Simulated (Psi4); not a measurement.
Interaction calculation of AlP$_{2}$Cl (part 1 of 2)

AlP$_{2}$Cl, computed with SAPT0/def2-TZVP, RHF (Psi4 1.11).

Some settings of this run were made unusual or wrong on purpose. The geometry comes from this level: GFN2-xTB.

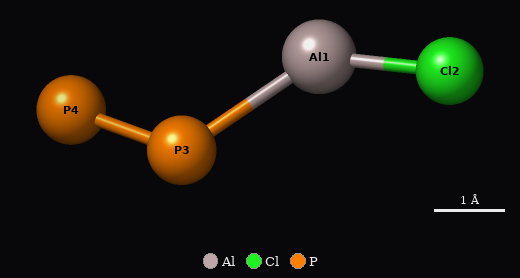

**Figure 1.** The input geometry (ball-and-stick view, seen at a tilt; atoms are numbered from 1 in the order of the input). Sticks mark near contacts. Bond lengths as drawn: Al–Cl 2.03 Å, Al–P 2.39 Å and P–P 1.96 Å.

**Input (alclp2.dat)**
```
memory 1.6 GB

molecule geom {
  0 1
  Al     0.702460    -0.736590     0.356840
  Cl     0.595410    -2.314110     1.637120
  --
  0 1
  P     -0.929650     0.857260    -0.339330
  P     -0.368220     2.193440    -1.654630
  symmetry c1
  no_reorient
  no_com
}

set basis def2-TZVP
set scf_type df
set num_frozen_docc 29

energy_value, wavefunction = energy('sapt0', return_wfn=True)
print_variables()
```

Run on 1 thread of AMD EPYC (Zen 3), 24 GiB of memory available, shared host.

Launch command:
```bash
psi4 -i alclp2.dat -o alclp2.out -n 1
```

**The program's output**
```
Psi4 1.11 release

   => Loading Basis Set <=

    Name: DEF2-TZVP
    Role: ORBITAL
    Keyword: BASIS

   => Loading Basis Set <=

    Name: DEF2-TZVP
    Role: ORBITAL
    Keyword: BASIS

  //>>>>>>>>>>>>>>>>>>>>>>>>>>>>>>>>>>>//
  //              Dimer HF             //
  //<<<<<<<<<<<<<<<<<<<<<<<<<<<<<<<<<<<//

   => Loading Basis Set <=

    Name: DEF2-TZVP
    Role: ORBITAL
    Keyword: BASIS

         ---------------------------------------------------------
                                   SCF
                              RHF Reference
                        1 Threads,   1525 MiB Core
         ---------------------------------------------------------

  ==> Geometry <==

    Molecular point group: c1
    Full point group: C1

    Geometry (in Angstrom), charge = 0, multiplicity = 1:

       Center              X                  Y                   Z               Mass
    ------------   -----------------  -----------------  -----------------  -----------------
         AL           0.702460000000    -0.736590000000     0.356840000000    26.981538530000
         CL           0.595410000000    -2.314110000000     1.637120000000    34.968852682000
         P           -0.929650000000     0.857260000000    -0.339330000000    30.973761998420
         P           -0.368220000000     2.193440000000    -1.654630000000    30.973761998420

  Running in c1 symmetry.

  Rotational constants: A =      0.63838  B =      0.02860  C =      0.02737 [cm^-1]
  Rotational constants: A =  19138.18234  B =    857.30386  C =    820.59274 [MHz]
  Nuclear repulsion =  246.639097415114435

  Charge       = 0
  Multiplicity = 1
  Electrons    = 60
  Nalpha       = 30
  Nbeta        = 30

  ==> Algorithm <==

  SCF Algorithm Type is DF.
  DIIS enabled.
  MOM disabled.
  Fractional occupation disabled.
  Guess Type is SAD.
  Energy threshold   = 1.00e-08
  Density threshold  = 1.00e-08
  Integral threshold = 1.00e-12

  ==> Primary Basis <==

  Basis Set: DEF2-TZVP
    Blend: DEF2-TZVP
    Number of shells: 52
    Number of basis functions: 148
    Number of Cartesian functions: 168
    Spherical Harmonics?: true
    Max angular momentum: 3

   => Loading Basis Set <=

    Name: (DEF2-TZVP AUX)
    Role: JKFIT
    Keyword: DF_BASIS_SCF

  ==> Integral Setup <==

  DFHelper Memory: AOs need 0.082 GiB; user supplied 1.118 GiB.
  SCF_SUBTYPE=INCORE selected. In-core MEM_DF algorithm will be used.
  Using in-core AOs.

  ==> MemDFJK: Density-Fitted J/K Matrices <==

    J tasked:                   Yes
    K tasked:                   Yes
    wK tasked:                   No
    Memory [MiB]:              1144
    Algorithm:                 Core
    Schwarz Cutoff:           1E-12
    Mask sparsity (%):       9.4777
    Fitting Condition:        1E-10

   => Auxiliary Basis Set <=

  Basis Set: (DEF2-TZVP AUX)
    Blend: DEF2-UNIVERSAL-JKFIT
    Number of shells: 152
    Number of basis functions: 512
    Number of Cartesian functions: 620
    Spherical Harmonics?: true
    Max angular momentum: 4

  Minimum eigenvalue in the overlap matrix is 1.5373181299E-03.
  Reciprocal condition number of the overlap matrix is 3.4309788663E-04.
    Using symmetric orthogonalization.

  ==> Pre-Iterations <==

  SCF Guess: Superposition of Atomic Densities via on-the-fly atomic UHF (no occupation information).

   -------------------------
    Irrep   Nso     Nmo
   -------------------------
     A        148     148
   -------------------------
    Total     148     148
   -------------------------

  ==> Iterations <==

                           Total Energy        Delta E     RMS |[F,P]|

   @DF-RHF iter SAD: -1382.15817650914960   -1.38216e+03   0.00000e+00
   @DF-RHF iter   1: -1382.84329574990966   -6.85119e-01   2.59143e-03 ADIIS/DIIS
   @DF-RHF iter   2: -1382.89092692071426   -4.76312e-02   1.60870e-03 ADIIS/DIIS
   @DF-RHF iter   3: -1382.92961278713619   -3.86859e-02   3.89646e-04 ADIIS/DIIS
   @DF-RHF iter   4: -1382.93329660573659   -3.68382e-03   1.62280e-04 ADIIS/DIIS
   @DF-RHF iter   5: -1382.93450521990258   -1.20861e-03   7.58242e-05 DIIS
   @DF-RHF iter   6: -1382.93475661294974   -2.51393e-04   2.92608e-05 DIIS
   @DF-RHF iter   7: -1382.93481439801849   -5.77851e-05   9.49790e-06 DIIS
   @DF-RHF iter   8: -1382.93481898617847   -4.58816e-06   3.53498e-06 DIIS
   @DF-RHF iter   9: -1382.93481976651901   -7.80341e-07   1.22556e-06 DIIS
   @DF-RHF iter  10: -1382.93481990384225   -1.37323e-07   4.66441e-07 DIIS
   @DF-RHF iter  11: -1382.93481992781699   -2.39747e-08   2.33013e-07 DIIS
   @DF-RHF iter  12: -1382.93481993503156   -7.21457e-09   1.44355e-07 DIIS
   @DF-RHF iter  13: -1382.93481993908972   -4.05817e-09   9.44014e-08 DIIS
   @DF-RHF iter  14: -1382.93481994142121   -2.33149e-09   5.64611e-08 DIIS
   @DF-RHF iter  15: -1382.93481994236754   -9.46329e-10   3.07617e-08 DIIS
   @DF-RHF iter  16: -1382.93481994260196   -2.34422e-10   1.56176e-08 DIIS
   @DF-RHF iter  17: -1382.93481994265744   -5.54792e-11   8.88536e-09 DIIS
  Energy and wave function converged.

  ==> Post-Iterations <==

    Orbital Energies [Eh]
    ---------------------

    Doubly Occupied:

       1A   -104.834038     2A    -79.965559     3A    -79.955183
       4A    -58.528362     5A    -10.565203     6A     -8.031557
       7A     -8.030778     8A     -8.030741     9A     -7.510745
      10A     -7.498590    11A     -5.403198    12A     -5.402376
      13A     -5.402087    14A     -5.390423    15A     -5.390123
      16A     -5.389245    17A     -4.942663    18A     -3.253398
      19A     -3.252498    20A     -3.252228    21A     -1.102156
      22A     -0.886584    23A     -0.645561    24A     -0.570266
      25A     -0.491151    26A     -0.490550    27A     -0.438421
      28A     -0.388901    29A     -0.361553    30A     -0.262065

    Virtual:

      31A     -0.016487    32A     -0.003360    33A      0.062928
      34A      0.094329    35A      0.134309    36A      0.180640
      37A      0.200610    38A      0.252404    39A      0.257807
      40A      0.262256    41A      0.270819    42A      0.276199
      43A      0.294060    44A      0.303747    45A      0.341559
      46A      0.343210    47A      0.355535    48A      0.377187
      49A      0.384289    50A      0.423898    51A      0.444219
      52A      0.445209    53A      0.462447    54A      0.490814
      55A      0.517871    56A      0.523018    57A      0.525687
      58A      0.575386    59A      0.584439    60A      0.618464
      61A      0.628455    62A      0.669186    63A      0.680210
      64A      0.721630    65A      0.727722    66A      0.753804
      67A      0.763547    68A      0.790236    69A      0.805362
      70A      0.857409    71A      0.906114    72A      0.919108
      73A      0.925637    74A      0.939061    75A      0.944493
      76A      0.982740    77A      1.018161    78A      1.070451
      79A      1.086557    80A      1.103188    81A      1.188930
      82A      1.218084    83A      1.284009    84A      1.372503
      85A      1.398134    86A      1.415570    87A      1.485710
      88A      1.486349    89A      1.511976    90A      1.517563
      91A      1.540082    92A      1.551426    93A      1.608753
      94A      1.618631    95A      1.619322    96A      1.647008
      97A      1.655232    98A      1.712889    99A      1.733126
     100A      1.737541   101A      1.766985   102A      1.768299
     103A      1.801673   104A      1.841408   105A      1.844948
     106A      1.857918   107A      1.950577   108A      1.956060
     109A      1.981564   110A      2.117784   111A      2.122540
     112A      2.178834   113A      2.195039   114A      2.228035
     115A      2.233758   116A      2.247769   117A      2.297631
     118A      2.383551   119A      2.400087   120A      2.400773
     121A      2.415300   122A      2.420776   123A      2.454781
     124A      2.488993   125A      2.514512   126A      2.559221
     127A      2.569532   128A      2.629231   129A      2.746915
     130A      2.775323   131A      2.945731   132A      3.252974
     133A      7.622557   134A      7.843917   135A      7.894721
     136A      7.912842   137A      7.995265   138A      8.129352
     139A      8.317998   140A      9.854786   141A      9.942992
     142A     10.233074   143A     11.498205   144A     11.520402
     145A     11.812653   146A     13.887560   147A     14.929972
     148A     25.590050

    Final Occupation by Irrep:
              A
    DOCC [    30 ]
    NA   [    30 ]
    NB   [    30 ]

  @DF-RHF Final Energy: -1382.93481994265744

   => Energetics <=

    Nuclear Repulsion Energy =            246.6390974151144349
    One-Electron Energy =               -2407.8154307210847946
    Two-Electron Energy =                 778.2415133633129471
    Total Energy =                      -1382.9348199426572137

Computation Completed

Properties will be evaluated at   0.000000,   0.000000,   0.000000 [a0]

Properties computed using the SCF density matrix

 Multipole Moments:

 ------------------------------------------------------------------------------------
     Multipole            Electronic (a.u.)      Nuclear  (a.u.)        Total (a.u.)
 ------------------------------------------------------------------------------------

 L = 1.  Multiply by 2.5417464519 to convert [e a0] to [Debye]
 Dipole X            :          0.8631193           -0.4045904            0.4585289
 Dipole Y            :          5.6199129           -5.9621615           -0.3422486
 Dipole Z            :         -4.7203794            4.8387571            0.1183777
 Magnitude           :                                                    0.5842912

 ------------------------------------------------------------------------------------

	total time  =          3 seconds =       0.05 minutes

  //>>>>>>>>>>>>>>>>>>>>>>>>>>>>>>>>>>>//
  //            Monomer A HF           //
  //<<<<<<<<<<<<<<<<<<<<<<<<<<<<<<<<<<<//

  ==> Geometry <==

    Molecular point group: c1
    Full point group: C1

    Geometry (in Angstrom), charge = 0, multiplicity = 1:

       Center              X                  Y                   Z               Mass
    ------------   -----------------  -----------------  -----------------  -----------------
         AL           0.702460000000    -0.736590000000     0.356840000000    26.981538530000
         CL           0.595410000000    -2.314110000000     1.637120000000    34.968852682000
      Gh(P)          -0.929650000000     0.857260000000    -0.339330000000    30.973761998420
      Gh(P)          -0.368220000000     2.193440000000    -1.654630000000    30.973761998420

  Running in c1 symmetry.

  Rotational constants: A =      0.63838  B =      0.02860  C =      0.02737 [cm^-1]
  Rotational constants: A =  19138.18234  B =    857.30386  C =    820.59274 [MHz]
  Nuclear repulsion =   57.482816245072868

  Charge       = 0
  Multiplicity = 1
  Electrons    = 30
  Nalpha       = 15
  Nbeta        = 15

  ==> Iterations <==

                           Total Energy        Delta E     RMS |[F,P]|

   @DF-RHF iter SAD:  -701.00189617921410   -7.01002e+02   0.00000e+00
   @DF-RHF iter   1:  -701.48050734556887   -4.78611e-01   1.49608e-03 ADIIS/DIIS
   @DF-RHF iter   2:  -701.49309132825226   -1.25840e-02   5.48219e-04 ADIIS/DIIS
   @DF-RHF iter   3:  -701.49494212895729   -1.85080e-03   5.37682e-05 DIIS
   @DF-RHF iter   4:  -701.49500385435169   -6.17254e-05   1.68811e-05 DIIS
   @DF-RHF iter   5:  -701.49501279443450   -8.94008e-06   4.66879e-06 DIIS
   @DF-RHF iter   6:  -701.49501359723604   -8.02802e-07   1.08358e-06 DIIS
   @DF-RHF iter   7:  -701.49501363392199   -3.66859e-08   3.08045e-07 DIIS
   @DF-RHF iter   8:  -701.49501363680065   -2.87866e-09   5.99407e-08 DIIS
   @DF-RHF iter   9:  -701.49501363688501   -8.43556e-11   9.15622e-09 DIIS
  Energy and wave function converged.

  ==> Post-Iterations <==

    Final Occupation by Irrep:
              A
    DOCC [    15 ]
    NA   [    15 ]
    NB   [    15 ]

  @DF-RHF Final Energy:  -701.49501363688501

   => Energetics <=

    Nuclear Repulsion Energy =             57.4828162450728684
    One-Electron Energy =               -1087.1102686091721807
    Two-Electron Energy =                 328.1324387272143781
    Total Energy =                       -701.4950136368850053

Computation Completed

Properties will be evaluated at   0.000000,   0.000000,   0.000000 [a0]

Properties computed using the SCF density matrix

 Multipole Moments:

 ------------------------------------------------------------------------------------
     Multipole            Electronic (a.u.)      Nuclear  (a.u.)        Total (a.u.)
 ------------------------------------------------------------------------------------

 L = 1.  Multiply by 2.5417464519 to convert [e a0] to [Debye]
 Dipole X            :        -36.3692571           36.3846923            0.0154352
 Dipole Y            :         92.6608648          -92.4369739            0.2238909
 Dipole Z            :        -61.5411327           61.3593317           -0.1818010
 Magnitude           :                                                    0.2888200

 ------------------------------------------------------------------------------------

	total time  =          2 seconds =       0.03 minutes

  //>>>>>>>>>>>>>>>>>>>>>>>>>>>>>>>>>>>//
  //            Monomer B HF           //
  //<<<<<<<<<<<<<<<<<<<<<<<<<<<<<<<<<<<//

  ==> Geometry <==

    Molecular point group: c1
    Full point group: C1

    Geometry (in Angstrom), charge = 0, multiplicity = 1:

       Center              X                  Y                   Z               Mass
    ------------   -----------------  -----------------  -----------------  -----------------
      Gh(AL)          0.702460000000    -0.736590000000     0.356840000000    26.981538530000
      Gh(CL)          0.595410000000    -2.314110000000     1.637120000000    34.968852682000
         P           -0.929650000000     0.857260000000    -0.339330000000    30.973761998420
         P           -0.368220000000     2.193440000000    -1.654630000000    30.973761998420

  Running in c1 symmetry.

  Rotational constants: A =      0.63838  B =      0.02860  C =      0.02737 [cm^-1]
  Rotational constants: A =  19138.18234  B =    857.30386  C =    820.59274 [MHz]
  Nuclear repulsion =   60.834584702174872

  Charge       = 0
  Multiplicity = 1
  Electrons    = 30
  Nalpha       = 15
  Nbeta        = 15

  ==> Iterations <==
```

Time and hardware: the Psi4 run behind this (4 atoms in its input) needed 13 s on one thread of AMD EPYC 7B13 (Zen 3). The machine was shared with other jobs, which can slow a run.
